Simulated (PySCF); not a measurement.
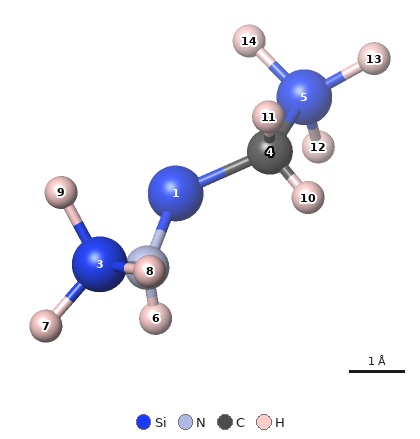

**Figure 1.** The structure (ball-and-stick view, seen at a tilt; atoms are numbered from 1 in the order of the input). Bond lengths as drawn: C–H 1.10 Å, C–Si 1.88 to 1.90 Å, H–N 1.02 Å, H–Si 1.49 to 1.50 Å and N–Si 1.74 to 1.75 Å.

EPR calculation of CH9NSi3

CH9NSi3, multiplicity 3, SMILES [SiH3]C[Si]N[SiH3], computed with UKS BHandHLYP, IGLO-III on C N Si, pcH-1 on H, non-relativistic, mean-field spin-orbit, GIAO (PySCF 2.14.0).

**Input**
```
{"job": {"kind": "epr", "xc": "BHandHLYP"}, "charge": 0, "multiplicity": 3}
Si    -0.581347    -0.662880     0.091872
N     -1.582301     0.357006    -0.906079
Si    -1.415395     0.645632    -2.625077
C      0.956580     0.071973     0.941550
Si     1.544152    -0.948620     2.411060
H     -2.393240     0.779503    -0.458424
H     -2.771458     0.758093    -3.246170
H     -0.672188     1.911154    -2.924532
H     -0.661585    -0.494366    -3.222175
H      0.679311     1.080536     1.296126
H      1.773256     0.179885     0.207285
H      0.527850    -0.902341     3.505351
H      2.840826    -0.415948     2.933645
H      1.749135    -2.374478     2.010267
```

The first line tells a small driver script what to run in PySCF; the rest is the geometry in Å.

Machine: 1 CPU thread, shared host.

Launch command:
```bash
OMP_NUM_THREADS=1 python <driver script> task.json out
```

**Log**
```
UKS, coarse grid
  cycle   1  E = -966.64711704  |g| = 3.03e-01
  cycle   2  E = -966.66223863  |g| = 2.76e-01
  cycle   3  E = -966.69346185  |g| = 6.18e-02
  cycle   4  E = -966.69544728  |g| = 2.00e-02
  cycle   5  E = -966.69572925  |g| = 7.40e-03
  cycle   6  E = -966.69578928  |g| = 2.84e-03
  cycle   7  E = -966.69580902  |g| = 8.83e-04
  cycle   8  E = -966.69581159  |g| = 3.52e-04
UKS, final grid
  cycle   1  E = -966.69579413  |g| = 1.92e-04
  cycle   2  E = -966.69579418  |g| = 1.23e-04
  cycle   3  E = -966.69579420  |g| = 5.90e-05
  cycle   4  E = -966.69579421  |g| = 2.12e-05
  cycle   5  E = -966.69579421  |g| = 5.66e-06
E = -966.69579421 Eh   <S^2> = 2.0041 (exact 2.0000)
g shifts (ppm)      1          2          3
  rmc          -147       -147       -147
  gc             35         20         25
  oz_so       -1633        195        357
  total       -1745         68        235
hyperfine (MHz)  atom isotope    a_iso     a_fc   dipolar eigenvalues
    0  29Si    -532.04    -533.39    -78.34     -2.50     80.84
    1   14N      17.59      17.58     -3.43     -2.41      5.84
    2  29Si     -24.63     -24.65     -2.21      0.52      1.69
    3   13C      69.14      69.14     -8.55     -7.20     15.75
    4  29Si      -1.42      -1.42     -0.44     -0.28      0.71
    5    1H      25.02      25.01     -5.87     -2.28      8.15
    6    1H       2.90       2.90     -1.03     -0.94      1.97
    7    1H       5.14       5.14     -1.02     -0.97      1.99
    8    1H      -0.12      -0.12     -2.23     -1.34      3.57
    9    1H      17.41      17.41     -5.55     -0.78      6.32
   10    1H      32.67      32.67     -6.12     -0.83      6.96
   11    1H      -0.09      -0.09     -1.75     -1.20      2.96
   12    1H       0.55       0.55     -0.94     -0.79      1.73
   13    1H      -0.66      -0.66     -1.68     -1.49      3.17
zero-field splitting (cm-1)  D = -0.2628  E = -0.0449  (spin-spin -0.1652, spin-orbit -0.4048)
```

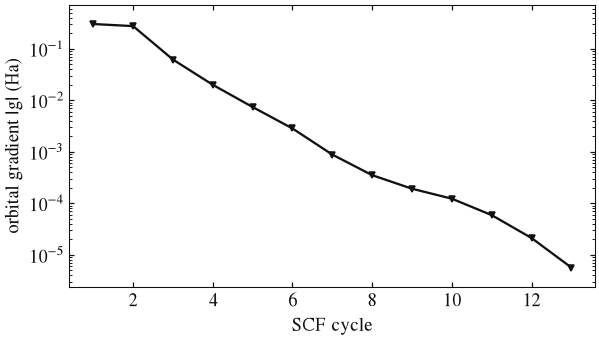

**Figure 2.** Convergence of the self-consistent field: orbital gradient |g| against the SCF cycle. All cycles printed in the log are drawn one after another.

**Summary**

| quantity | value |
| --- | --- |
| outcome | converged |
| total energy | −966.695794 hartree |
| ⟨S²⟩ | 2.004 |
| isotropic g | 2.0018 |
| wall time | 2.2 min |
| peak memory | 0.98 GiB |

Hardware used: one thread of Intel Xeon Platinum 8259CL. The machine was shared with other jobs.
